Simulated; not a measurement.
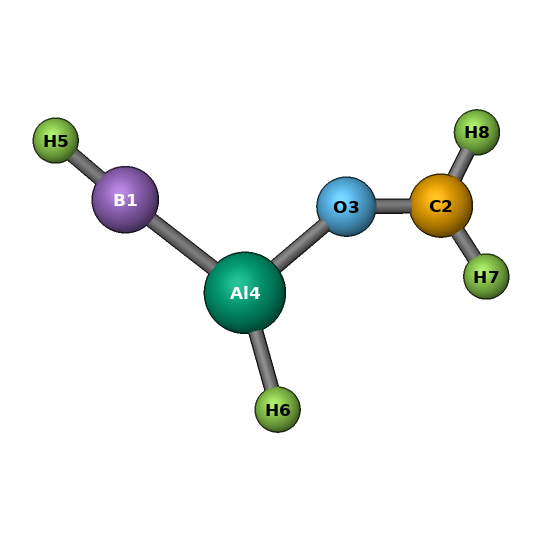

The questions are on Mulliken charges. Computed geometry: PBE0-D4/def2-TZVP optimisation. No frequency run is at hand to confirm it as a minimum. Level of theory: RKS PBE0-D4/def2-TZVP.

Give the Mulliken charges atom by atom.

| atom | value (e) |
| --- | --- |
| B1 | −0.15 |
| C2 | −0.06 |
| O3 | −0.18 |
| Al4 | 0.12 |
| H5 | 0.09 |
| H6 | −0.10 |
| H7 | 0.13 |
| H8 | 0.14 |

Mulliken values depend strongly on the basis set and can even reverse the polarity of a bond.

Run time: the PBE0-D4/def2-TZVP run behind this (8 atoms in its input) needed 30 s (wall time) on 2 threads of Arm Neoverse V2. The host was shared, so the time is rough. The program was a development build.
